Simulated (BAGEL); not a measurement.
**doublet SF3 at 4 levels**

Wanted: a comparison of 4 runs (UHF/3-21G, ROHF/6-31G*, ROHF/6-311+G**, FCI/STO-3G) of doublet SF3. 

The results are computed with BAGEL 1.2.2.

**1. Starting point**

SF3 has 4 atoms, charge 0, and is taken as a doublet. As SMILES of the parent species, `F[S+](F)F`. The coordinates come from a PBE0-D4/def2-TZVP relaxation. That shape belongs to the parent species and isn't relaxed for this state.

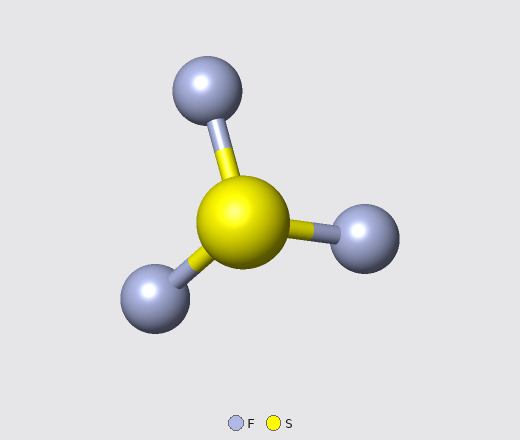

The structure, seen from a chosen angle (fluorine light blue, sulfur yellow).

**2. The energy at UHF/3-21G (density fitting with cc-pvqz-jkfit) (run 1)**

Contents of input.json:

```json
{ "bagel" : [

{
  "title" : "molecule",
  "basis" : "3-21g",
  "df_basis" : "cc-pvqz-jkfit",
  "angstrom" : "true",
  "geometry" : [
    { "atom" : "F", "xyz" : [       0.623020,       0.191030,       1.167760 ] },
    { "atom" : "S", "xyz" : [       0.432770,      -0.058560,      -0.301740 ] },
    { "atom" : "F", "xyz" : [      -0.545420,      -1.197460,      -0.238600 ] },
    { "atom" : "F", "xyz" : [      -0.510370,       1.064990,      -0.627420 ] }
  ]
},

{
  "title" : "uhf",
  "nopen" : 1
},

{
  "title" : "print",
  "file" : "orbitals.molden",
  "orbitals" : "true"
}

]}
```

On the command line:

```
$ BAGEL_NUM_THREADS=1 BAGEL input.json > input.out
```

The log of the run:

```text
* using 1 threads per process

  ===============================================================
  ===============================================================

  *** Geometry ***

  { "atom" : "F", "xyz" : [      1.177337,      0.360994,      2.206747 ] },
  { "atom" : "S", "xyz" : [      0.817817,     -0.110662,     -0.570206 ] },
  { "atom" : "F", "xyz" : [     -1.030694,     -2.262871,     -0.450889 ] },
  { "atom" : "F", "xyz" : [     -0.964460,      2.012539,     -1.185652 ] },

  Number of auxiliary basis functions:      466

  Since a DF basis is specified, we compute 2- and 3-index integrals:
    o Being stored without compression. Storage requirement is 0.006 GB

  Number of basis functions:       40
  Number of electrons      :       43

    * METHOD: MOLECULE                             0.17

  *** Open-shell HF ***

  === Nuclear Repulsion ===
   208.1441922264

      * DIIS with orbital gradients will be used.

  === UHF iteration (3-21g) ===
      0       -691.77985137          0.06239705           0.06
      1       -691.90723470          0.03456223           0.05
      2       -691.93531657          0.01829195           0.05
[... 43 lines of this table left out ...]
     46       -691.94583936          0.00000001           0.05
    * SCF iteration converged.

    * S^2 (UHF) is 0.7592

    * Permanent dipole moment:
           (   -0.398853,     0.069701,     0.262555) a.u.

    * METHOD: UHF                                  2.67

    * METHOD: PRINT                                0.01

  ===============================================================
```

Run time: 3.6 s. Hardware: 1 thread of AMD EPYC 7R43 (Zen 3), shared host; peak memory 0.081 GiB.

**3. A single-point energy at ROHF/6-31G(d) (density fitting with cc-pvqz-jkfit, spherical functions) (run 2)**

Contents of calc.json:

```json
{ "bagel" : [

{
  "title" : "molecule",
  "basis" : "6-31gs.json",
  "df_basis" : "cc-pvqz-jkfit",
  "angstrom" : true,
  "geometry" : [
    { "atom" : "F", "xyz" : [       0.623020,       0.191030,       1.167760 ] },
    { "atom" : "S", "xyz" : [       0.432770,      -0.058560,      -0.301740 ] },
    { "atom" : "F", "xyz" : [      -0.545420,      -1.197460,      -0.238600 ] },
    { "atom" : "F", "xyz" : [      -0.510370,       1.064990,      -0.627420 ] }
  ]
},

{ "title" : "rohf", "nopen" : 1 },

{ "title" : "print", "file" : "orbitals.molden", "orbitals" : true }

]}
```

The basis set 6-31G* is read from a file made from the Basis Set Exchange's data (not shown).

On the command line:

```
$ BAGEL_NUM_THREADS=1 BAGEL calc.json > calc.out
```

The log of the run:

```text
* using 1 threads per process

  ===============================================================
  ===============================================================

  *** Geometry ***

  { "atom" : "F", "xyz" : [      1.177337,      0.360994,      2.206747 ] },
  { "atom" : "S", "xyz" : [      0.817817,     -0.110662,     -0.570206 ] },
  { "atom" : "F", "xyz" : [     -1.030694,     -2.262871,     -0.450889 ] },
  { "atom" : "F", "xyz" : [     -0.964460,      2.012539,     -1.185652 ] },

  Number of auxiliary basis functions:      466

  Since a DF basis is specified, we compute 2- and 3-index integrals:
    o Being stored without compression. Storage requirement is 0.013 GB

  Number of basis functions:       60
  Number of electrons      :       43

    * METHOD: MOLECULE                             0.20

  *** Open-shell HF ***

  === Nuclear Repulsion ===
   208.1441922264

      * DIIS with orbital gradients will be used.

  === ROHF iteration (6-31gs.json) ===
      0       -695.36907610          0.05741177           0.08
      1       -695.51227421          0.03651556           0.08
      2       -695.56497959          0.02185424           0.08
[... 30 lines of this table left out ...]
     33       -695.59671138          0.00000001           0.09
    * SCF iteration converged.

    * S^2 (ROHF) is 0.7500

    * Permanent dipole moment:
           (   -0.125740,     0.068262,     0.037058) a.u.

    * METHOD: ROHF                                 2.91

    * METHOD: PRINT                                0.02

  ===============================================================
```

Run time: 3.9 s. Hardware: 1 thread of AMD EPYC 7R43 (Zen 3), shared host; peak memory 0.081 GiB.

Run 3 isn't shown in full; the table further down has it.

**4. A single-point energy at FCI/STO-3G (density fitting with cc-pvqz-jkfit) (run 4)**

Contents of job.json:

```json
{ "bagel" : [

{
  "title" : "molecule",
  "basis" : "sto-3g",
  "df_basis" : "cc-pvqz-jkfit",
  "angstrom" : true,
  "geometry" : [
    { "atom" : "F", "xyz" : [    0.623020,    0.191030,    1.167760 ] },
    { "atom" : "S", "xyz" : [    0.432770,   -0.058560,   -0.301740 ] },
    { "atom" : "F", "xyz" : [   -0.545420,   -1.197460,   -0.238600 ] },
    { "atom" : "F", "xyz" : [   -0.510370,    1.064990,   -0.627420 ] }
  ]
},
{
  "title" : "hf",
  "charge" : 1
},
{
  "title" : "fci",
  "nstate" : 1,
  "ncore" : 8,
  "nspin" : 1
}

]}
```

On the command line:

```
$ BAGEL_NUM_THREADS=1 BAGEL job.json > job.out
```

The log of the run:

```text
* using 1 threads per process

  ===============================================================
  ===============================================================

  *** Geometry ***

  { "atom" : "F", "xyz" : [      1.177337,      0.360994,      2.206747 ] },
  { "atom" : "S", "xyz" : [      0.817817,     -0.110662,     -0.570206 ] },
  { "atom" : "F", "xyz" : [     -1.030694,     -2.262871,     -0.450889 ] },
  { "atom" : "F", "xyz" : [     -0.964460,      2.012539,     -1.185652 ] },

[... 23 lines left out ...]
    * SCF iteration converged.
[... 1 line left out ...]
    * Permanent dipole moment:
[... 171 lines left out ...]
     * ci vector, state   0, <S^2> = 0.7500
       2222222222222a..    -0.9525596893
       222222222222ba.a     0.0857362444
       222222222222ab.a     0.0617420884
       22222222222b2aa.    -0.0613353267
       222222222222.a2.    -0.0530336811
       22222222222a2ab.     0.0506032475

    * METHOD: FCI                                 25.07

  ===============================================================
```

Run time: 26 s. Hardware: 1 thread of AMD EPYC 7R43 (Zen 3), shared host; peak memory 0.21 GiB.

**5. Overview of the runs**

| run | level | start charge | start multiplicity | energy (Eh) | dipole moment (D) | ⟨S²⟩ | wall time |
| --- | --- | --- | --- | --- | --- | --- | --- |
| 1 | UHF/3-21G (density fitting with cc-pvqz-jkfit) | – | – | -691.945839 | 1.23 | 0.759 | 3.6 s |
| 2 | ROHF/6-31G* (density fitting with cc-pvqz-jkfit, spherical functions) | – | – | -695.596711 | 0.38 | 0.750 | 3.9 s |
| 3 | ROHF/6-311+G** (density fitting with cc-pvqz-jkfit) | – | – | -695.709224 | 0.30 | 0.750 | 6.6 s |
| 4 | FCI/STO-3G (density fitting with cc-pvqz-jkfit) | 1 | 1 | -686.960661 | – | – | 26 s |

**6. Summary of results**

| quantity | value |
| --- | --- |
| run 4: total energy | -686.96066 Eh |

Over runs 1, 2, 3 the dipole moment (its size) runs from 0.30 D (ROHF/6-311+G**) to 1.23 D (UHF/3-21G). The two ends differ in method and basis. In run 4 the basis is minimal, so the values are rough. All runs together took 40 s, the longest 26 s.
